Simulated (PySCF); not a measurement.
**GaH₂S: geometry relaxation**

The run: geometry relaxation of GaH₂S, multiplicity 2. Method and program: LRC-wPBE/ANO-RCC-VDZ, UKS, sfX2C (PySCF 2.14.0).

The run did not end well. The geometry: force field. Figures and captions count atoms from 1; the log counts them from 0 in places.

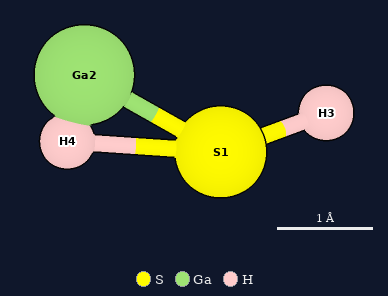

Fig. 1: The starting structure (ball-and-stick view, seen at a tilt; atoms are numbered from 1 in the order of the input). Sticks mark near contacts. Bond lengths as drawn: Ga–H 0.72 Å, Ga–S 1.67 Å and H–S 1.32 to 1.63 Å.

Input (job.py)
```python
from pyscf import gto, dft
from pyscf.geomopt.geometric_solver import kernel as optimise

molecule = gto.M(
    atom=[
    ('S', (-0.220300, -0.487500, 0.257300)),
    ('Ga', (0.159800, 1.028800, -0.323900)),
    ('H', (0.567000, -1.439900, 0.709600)),
    ('H', (-0.451000, 0.838400, -0.663300)),
],
    spin=1,
    basis='ano-rcc-vdz',
    verbose=3,
    max_memory=1860,
)

mf = dft.UKS(molecule, xc='lrc-wpbe')
mf = mf.sfx2c1e()
mf.max_cycle = 100
mf = mf.newton()
converged, mol_eq = optimise(mf, maxsteps=100)
print('converged:', converged)
print(mol_eq.tostring())

mf.reset(mol_eq)
molecule = mol_eq
mf.kernel()
etot = mf.e_tot
print(f'total energy: {etot:.8f} hartree')
```

Launched with:
```bash
OMP_NUM_THREADS=1 python job.py
```

What the program printed
```
#|     Arguments passed to driver run_optimizer():      |#
customengine              <pyscf.geomopt.geometric_solver.PySCFEngine object>
maxiter                   100
----------------------------------------------------------
Custom engine selected.
Bonds will be generated from interatomic distances less than 1.20 times sum of covalent radii
12 internal coordinates being used (instead of 12 Cartesians)
Internal coordinate system (atoms numbered from 1):
Distance 1-2
Distance 1-3
Distance 1-4
Distance 2-4
Angle 2-1-3
Angle 3-1-4
Angle 1-2-4
Angle 1-4-2
Out-of-Plane 1-2-4-3
Dihedral 3-1-2-4
Dihedral 3-1-4-2
Translation-X 1-4
Translation-Y 1-4
Translation-Z 1-4
Rotation-A 1-4
Rotation-B 1-4
Rotation-C 1-4
<class 'geometric.internal.Distance'> : 4
<class 'geometric.internal.Angle'> : 4
<class 'geometric.internal.OutOfPlane'> : 1
<class 'geometric.internal.Dihedral'> : 2
<class 'geometric.internal.TranslationX'> : 1
<class 'geometric.internal.TranslationY'> : 1
<class 'geometric.internal.TranslationZ'> : 1
<class 'geometric.internal.RotationA'> : 1
<class 'geometric.internal.RotationB'> : 1
<class 'geometric.internal.RotationC'> : 1
> ===== Optimization Info: ====
> Job type: Energy minimization
> Maximum number of optimization cycles: 100
> Initial / maximum trust radius (Angstrom): 0.100 / 0.300
> Convergence Criteria:
> Will converge when all 5 criteria are reached:
>  |Delta-E| < 1.00e-06
>  RMS-Grad  < 3.00e-04
>  Max-Grad  < 4.50e-04
>  RMS-Disp  < 1.20e-03
>  Max-Disp  < 1.80e-03
> === End Optimization Info ===

Geometry optimization cycle 1
Cartesian coordinates (Angstrom)
 Atom        New coordinates             dX        dY        dZ
   S  -0.220300  -0.487500   0.257300    0.000000  0.000000  0.000000
  Ga   0.159800   1.028800  -0.323900    0.000000  0.000000  0.000000
   H   0.567000  -1.439900   0.709600    0.000000  0.000000  0.000000
   H  -0.451000   0.838400  -0.663300    0.000000  0.000000  0.000000

WARN: Mole.unit (angstrom) is changed to Bohr

WARN: HOMO -0.10300952640809 >= LUMO -0.103009526408088

converged SCF energy = -2342.80645234447  <S^2> = 0.75257893  2S+1 = 2.0025773
--------------- SecondOrdersfX2C1eUKS_Scanner gradients ---------------
         x                y                z
0 S     0.1055233534     0.4951143072    -0.1974026734
1 Ga    -1.9793091972    -0.9998172030    -0.8711880513
2 H    -0.0226769725     0.0307863160    -0.0275972950
3 H     1.8964559826     0.4739057688     1.0961981852
----------------------------------------------
cycle 1: E = -2342.80645234  dE = -2342.81  norm(grad) = 3.3161
Step    0 : Gradient = 1.658e+00/2.382e+00 (rms/max) Energy = -2342.8064523445
Hessian Eigenvalues: 2.57032e-02 5.00000e-02 5.00000e-02 ... 2.84116e-01 9.43177e-01 4.36459e+00

Geometry optimization cycle 2
Cartesian coordinates (Angstrom)
 Atom        New coordinates             dX        dY        dZ
   S  -0.222864  -0.530169   0.268915   -0.002564 -0.042669  0.011615
  Ga   0.246870   1.108384  -0.302952    0.087070  0.079584  0.020948
   H   0.584214  -1.496823   0.744288    0.017214 -0.056923  0.034688
   H  -0.552695   0.858449  -0.730590   -0.101695  0.020049 -0.067290
converged SCF energy = -2343.48187421951  <S^2> = 0.75267607  2S+1 = 2.0026743
--------------- SecondOrdersfX2C1eUKS_Scanner gradients ---------------
         x                y                z
0 S     0.0555346133     0.2968039253    -0.1118699754
1 Ga    -0.7437157152    -0.4403300502    -0.2758489115
2 H    -0.0113632503     0.0157709895    -0.0192033319
3 H     0.6995270042     0.1277715469     0.4068920871
----------------------------------------------
cycle 2: E = -2343.48187422  dE = -0.675422  norm(grad) = 1.26442
Step    1 : Displace = 9.530e-02/1.236e-01 (rms/max) Trust = 1.000e-01 (=) Grad = 6.322e-01/9.072e-01 (rms/max) E (change) = -2343.4818742195 (-6.754e-01) Quality = 1.132
Hessian Eigenvalues: 2.56989e-02 5.00000e-02 5.00000e-02 ... 2.84460e-01 8.88077e-01 3.25715e+00

Geometry optimization cycle 3
Cartesian coordinates (Angstrom)
 Atom        New coordinates             dX        dY        dZ
   S  -0.219553  -0.641274   0.235527    0.003311 -0.111104 -0.033388
  Ga   0.313005   1.131586  -0.327073    0.066135  0.023202 -0.024121
   H   0.622324  -1.561979   0.842763    0.038110 -0.065156  0.098475
   H  -0.659212   1.010092  -0.769200   -0.106517  0.151643 -0.038609
converged SCF energy = -2343.71796971284  <S^2> = 0.75258717  2S+1 = 2.0025855
--------------- SecondOrdersfX2C1eUKS_Scanner gradients ---------------
         x                y                z
0 S     0.0184059555     0.1639621963    -0.0608511725
1 Ga    -0.4125197676    -0.1564535252    -0.1354680965
2 H     0.0007211351    -0.0018332684    -0.0033344785
3 H     0.3933784719    -0.0056578860     0.1996366248
----------------------------------------------
cycle 3: E = -2343.71796971  dE = -0.236095  norm(grad) = 0.66225
Step    2 : Displace = 1.323e-01/1.873e-01 (rms/max) Trust = 1.414e-01 (+) Grad = 3.311e-01/4.615e-01 (rms/max) E (change) = -2343.7179697128 (-2.361e-01) Quality = 1.503
Hessian Eigenvalues: 2.35445e-02 5.00000e-02 5.00000e-02 ... 2.86760e-01 6.80719e-01 2.41041e+00

Geometry optimization cycle 4
Cartesian coordinates (Angstrom)
 Atom        New coordinates             dX        dY        dZ
   S  -0.034473  -0.771673   0.150465    0.185079 -0.130399 -0.085062
  Ga   0.364354   1.177412  -0.370371    0.051349  0.045826 -0.043298
   H   0.570518  -1.675219   1.002590   -0.051806 -0.113240  0.159826
   H  -0.842116   1.205384  -0.797714   -0.182904  0.195292 -0.028514
converged SCF energy = -2343.86240449216  <S^2> = 0.7524223  2S+1 = 2.0024208
--------------- SecondOrdersfX2C1eUKS_Scanner gradients ---------------
         x                y                z
0 S     0.0159333059     0.0812365323    -0.0260249034
1 Ga    -0.1455124315    -0.0487493246    -0.0378288980
2 H    -0.0084420631    -0.0070159206     0.0031025991
3 H     0.1380370979    -0.0254811918     0.0607566248
----------------------------------------------
cycle 4: E = -2343.86240449  dE = -0.144435  norm(grad) = 0.236721
Step    3 : Displace = 2.112e-01/2.703e-01 (rms/max) Trust = 2.000e-01 (+) Grad = 1.184e-01/1.581e-01 (rms/max) E (change) = -2343.8624044922 (-1.444e-01) Quality = 1.325
Hessian Eigenvalues: 2.14790e-02 5.00000e-02 5.00000e-02 ... 2.86498e-01 5.75047e-01 2.23941e+00

Geometry optimization cycle 5
Cartesian coordinates (Angstrom)
 Atom        New coordinates             dX        dY        dZ
   S   0.119263  -0.804915   0.161054    0.153737 -0.033242  0.010589
  Ga   0.372837   1.243921  -0.365882    0.008483  0.066509  0.004490
   H   0.514474  -1.780094   1.063833   -0.056043 -0.104875  0.061244
   H  -0.948704   1.276616  -0.873102   -0.106588  0.071232 -0.075388
converged SCF energy = -2343.89285336441  <S^2> = 0.75358598  2S+1 = 2.0035828
--------------- SecondOrdersfX2C1eUKS_Scanner gradients ---------------
         x                y                z
0 S     0.0142484323     0.0529721471    -0.0123458434
1 Ga    -0.0576038328    -0.0275114568    -0.0187361572
2 H    -0.0098884968    -0.0121549762     0.0029504952
3 H     0.0532295012    -0.0133040404     0.0281257896
----------------------------------------------
cycle 5: E = -2343.89285336  dE = -0.0304489  norm(grad) = 0.107904
Step    4 : Displace = 1.269e-01/1.505e-01 (rms/max) Trust = 2.828e-01 (+) Grad = 5.395e-02/6.653e-02 (rms/max) E (change) = -2343.8928533644 (-3.045e-02) Quality = 1.353
Failed inverse iteration - checking coordinate system
Internal coordinate system may have changed
-- Deleted: --
Distance 1-4
Angle 3-1-4
Angle 1-4-2
Out-of-Plane 1-2-4-3
Dihedral 3-1-4-2
Refreshing coordinate system and resetting rotations
Updating Hessian using 1 steps from history
Hessian Eigenvalues: 2.20649e-02 4.49193e-02 5.00000e-02 ... 2.85098e-01 4.24796e-01 1.65784e+00

Geometry optimization cycle 6
Cartesian coordinates (Angstrom)
 Atom        New coordinates             dX        dY        dZ
   S   0.018074  -0.905265   0.240358   -0.101189 -0.100350  0.079304
  Ga   0.319952   1.178017  -0.297775   -0.052885 -0.065904  0.068107
   H   0.660172  -1.791184   1.064302    0.145697 -0.011090  0.000469
   H  -0.939233   1.453467  -1.020079    0.009471  0.176851 -0.146977
converged SCF energy = -2343.91234768479  <S^2> = 0.75329756  2S+1 = 2.0032948
--------------- SecondOrdersfX2C1eUKS_Scanner gradients ---------------
         x                y                z
0 S     0.0183881022     0.0295696084     0.0003508743
1 Ga    -0.0327830229    -0.0119759180    -0.0150241158
2 H    -0.0104592852    -0.0085306155    -0.0023186874
3 H     0.0248435428    -0.0090504188     0.0169900213
----------------------------------------------
cycle 6: E = -2343.91234768  dE = -0.0194943  norm(grad) = 0.0619015
Step    5 : Displace = 1.671e-01/2.267e-01 (rms/max) Trust = 3.000e-01 (+) Grad = 3.095e-02/3.800e-02 (rms/max) E (change) = -2343.9123476848 (-1.949e-02) Quality = 1.533
Hessian Eigenvalues: 1.97307e-02 4.36303e-02 5.00000e-02 ... 2.90318e-01 3.09761e-01 1.65784e+00

Geometry optimization cycle 7
Cartesian coordinates (Angstrom)
 Atom        New coordinates             dX        dY        dZ
   S  -0.239933  -1.108386   0.363416   -0.258008 -0.203121  0.123057
  Ga   0.219142   1.012980  -0.162726   -0.100810 -0.165037  0.135049
   H   0.889524  -1.588356   0.956653    0.229352  0.202828 -0.107649
   H  -0.807920   1.617068  -1.169413    0.131313  0.163601 -0.149334
converged SCF energy = -2343.92889895325  <S^2> = 0.75309326  2S+1 = 2.0030909
--------------- SecondOrdersfX2C1eUKS_Scanner gradients ---------------
         x                y                z
0 S     0.0101608418     0.0069816304     0.0036557874
1 Ga    -0.0065499972    -0.0050168274     0.0003154478
2 H    -0.0070860470     0.0000997233    -0.0050012714
3 H     0.0034869078    -0.0020846131     0.0010405976
----------------------------------------------
cycle 7: E = -2343.92889895  dE = -0.0165513  norm(grad) = 0.018065
Step    6 : Displace = 2.951e-01/3.610e-01 (rms/max) Trust = 3.000e-01 (=) Grad = 9.032e-03/1.286e-02 (rms/max) E (change) = -2343.9288989533 (-1.655e-02) Quality = 1.137
Hessian Eigenvalues: 2.32390e-02 4.24707e-02 5.00000e-02 ... 2.87019e-01 3.06391e-01 1.65832e+00

Geometry optimization cycle 8
Cartesian coordinates (Angstrom)
 Atom        New coordinates             dX        dY        dZ
   S  -0.193813  -1.198817   0.229790    0.046120 -0.090431 -0.133626
  Ga   0.198528   0.985407  -0.139342   -0.020614 -0.027573  0.023384
   H   0.871231  -1.519234   1.041926   -0.018293  0.069121  0.085273
   H  -0.815381   1.666646  -1.144659   -0.007462  0.049578  0.024754
converged SCF energy = -2343.93005686173  <S^2> = 0.75323572  2S+1 = 2.0032331
--------------- SecondOrdersfX2C1eUKS_Scanner gradients ---------------
         x                y                z
0 S     0.0018889826     0.0037830756     0.0007225973
1 Ga    -0.0001647673    -0.0053062491     0.0022167327
2 H    -0.0010150418     0.0005363878    -0.0014613020
3 H    -0.0007310607     0.0009744278    -0.0014878053
----------------------------------------------
cycle 8: E = -2343.93005686  dE = -0.00115791  norm(grad) = 0.00765835
```

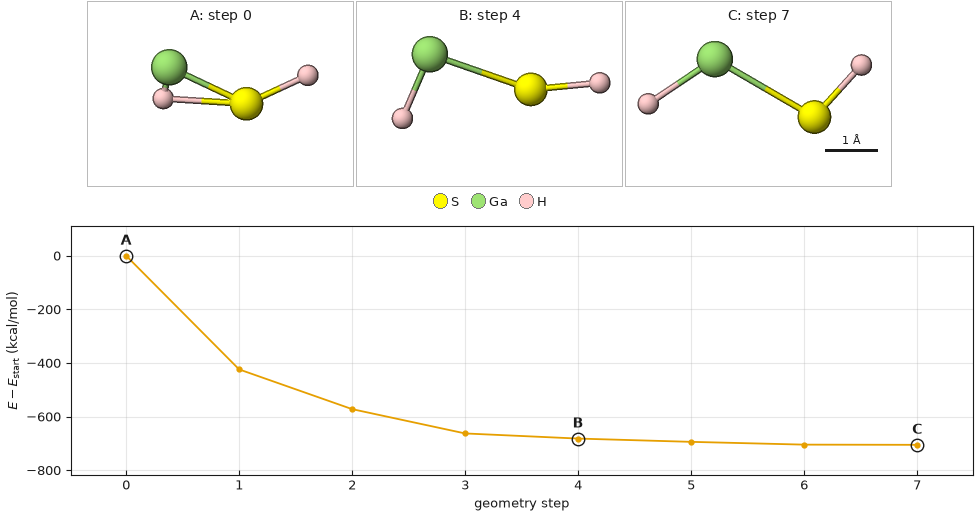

Fig. 2: Frames of the relaxation (ball-and-stick view, seen at a tilt) above the curves, on which the letters mark them (steps are counted from 0).

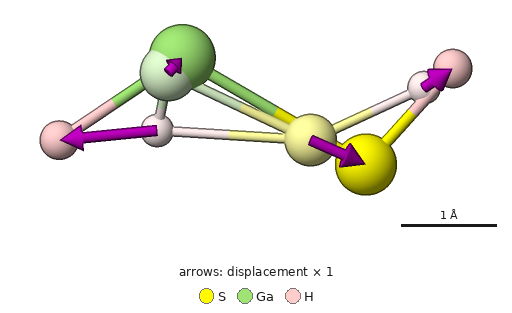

Fig. 3: Start (faint) and end (solid) with the displacements as pink arrows, at true length (ball-and-stick view, seen at a tilt). The two geometries are laid on each other by the best rigid fit. The run was cut off at its time limit before the relaxation converged, so the last structure is only a point on the way. Over 7 geometry steps the energy falls by 705.1 kcal/mol. Largest force component: 100 eV/Å at the start, 0.27 eV/Å at the end. The largest move after the best rigid fit is that of H4, 1.04 Å. By element the largest moves are H 1.04 Å, S 0.65 Å, Ga 0.23 Å. Among the contacts that change: S1–H4 1.631 → 3.238 Å, Ga2–H4 0.724 → 1.582 Å, S1–Ga2 1.668 → 2.250 Å, S1–H3 1.316 → 1.377 Å. Among the angles that change: S1–Ga2–H4 74.5° → 114.2°, Ga2–S1–H3 129.9° → 100.8°. (Atoms are counted from 1 in the order of the input.)

```
Step    7 : Displace = 7.685e-02/8.034e-02 (rms/max) Trust = 3.000e-01 (=) Grad = 3.829e-03/5.753e-03 (rms/max) E (change) = -2343.9300568617 (-1.158e-03) Quality = 1.125
Hessian Eigenvalues: 1.87948e-02 4.30140e-02 4.99997e-02 ... 2.74784e-01 3.06539e-01 1.65013e+00

Geometry optimization cycle 9
Cartesian coordinates (Angstrom)
 Atom        New coordinates             dX        dY        dZ
   S  -0.162105  -1.204715   0.189814    0.031708 -0.005899 -0.039975
  Ga   0.203899   0.993192  -0.141838    0.005371  0.007785 -0.002496
   H   0.851264  -1.522685   1.072561   -0.019967 -0.003450  0.030635
   H  -0.831436   1.668823  -1.132330   -0.016054  0.002177  0.012329
converged SCF energy = -2343.93013039578  <S^2> = 0.75328708  2S+1 = 2.0032844
```

Trajectory as extended XYZ (Å, eV, eV/Å), 8 frames, from step=0 to step=7
```
4
Properties=species:S:1:pos:R:3:forces:R:3 step=0 energy=-63751.01127
S    -0.2203   -0.4875    0.2573   -5.4262 -25.4598  10.1509
Ga    0.1598    1.0288   -0.3239  101.7802  51.4127  44.7983
H     0.5670   -1.4399    0.7096    1.1661  -1.5831   1.4191
H    -0.4510    0.8384   -0.6633  -97.5197 -24.3692 -56.3688
4
Properties=species:S:1:pos:R:3:forces:R:3 step=1 energy=-63769.39044
S    -0.2229   -0.5302    0.2689   -2.8557 -15.2623   5.7526
Ga    0.2469    1.1084   -0.3030   38.2434  22.6427  14.1847
H     0.5842   -1.4968    0.7443    0.5843  -0.8110   0.9875
H    -0.5527    0.8584   -0.7306  -35.9711  -6.5703 -20.9232
4
Properties=species:S:1:pos:R:3:forces:R:3 step=2 energy=-63775.81493
S    -0.2196   -0.6413    0.2355   -0.9465  -8.4313   3.1291
Ga    0.3130    1.1316   -0.3271   21.2126   8.0452   6.9661
H     0.6223   -1.5620    0.8428   -0.0371   0.0943   0.1715
H    -0.6592    1.0101   -0.7692  -20.2283   0.2909 -10.2657
4
Properties=species:S:1:pos:R:3:forces:R:3 step=3 energy=-63779.74520
S    -0.0345   -0.7717    0.1505   -0.8193  -4.1773   1.3383
Ga    0.3644    1.1774   -0.3704    7.4825   2.5068   1.9452
H     0.5705   -1.6752    1.0026    0.4341   0.3608  -0.1595
H    -0.8421    1.2054   -0.7977   -7.0982   1.3103  -3.1242
4
Properties=species:S:1:pos:R:3:forces:R:3 step=4 energy=-63780.57375
S     0.1193   -0.8049    0.1611   -0.7327  -2.7239   0.6348
Ga    0.3728    1.2439   -0.3659    2.9621   1.4147   0.9635
H     0.5145   -1.7801    1.0638    0.5085   0.6250  -0.1517
H    -0.9487    1.2766   -0.8731   -2.7372   0.6841  -1.4463
4
Properties=species:S:1:pos:R:3:forces:R:3 step=5 energy=-63781.10422
S     0.0181   -0.9053    0.2404   -0.9456  -1.5205  -0.0180
Ga    0.3200    1.1780   -0.2978    1.6858   0.6158   0.7726
H     0.6602   -1.7912    1.0643    0.5378   0.4387   0.1192
H    -0.9392    1.4535   -1.0201   -1.2775   0.4654  -0.8737
4
Properties=species:S:1:pos:R:3:forces:R:3 step=6 energy=-63781.55460
S    -0.2399   -1.1084    0.3634   -0.5225  -0.3590  -0.1880
Ga    0.2191    1.0130   -0.1627    0.3368   0.2580  -0.0162
H     0.8895   -1.5884    0.9567    0.3644  -0.0051   0.2572
H    -0.8079    1.6171   -1.1694   -0.1793   0.1072  -0.0535
4
Properties=species:S:1:pos:R:3:forces:R:3 step=7 energy=-63781.58611
S    -0.1938   -1.1988    0.2298   -0.0971  -0.1945  -0.0372
Ga    0.1985    0.9854   -0.1393    0.0085   0.2729  -0.1140
H     0.8712   -1.5192    1.0419    0.0522  -0.0276   0.0751
H    -0.8154    1.6666   -1.1447    0.0376  -0.0501   0.0765
```

What the run reported

| quantity | value |
| --- | --- |
| outcome | stopped at the time limit |
| basis functions | 39 |
| hardware | 1 thread of Arm Neoverse V1, 24 GiB of memory available, shared host |
| wall time | 9.6 min |
| peak memory | 0.44 GiB |

What went wrong

The run was cut off by its time limit, so the output is incomplete.
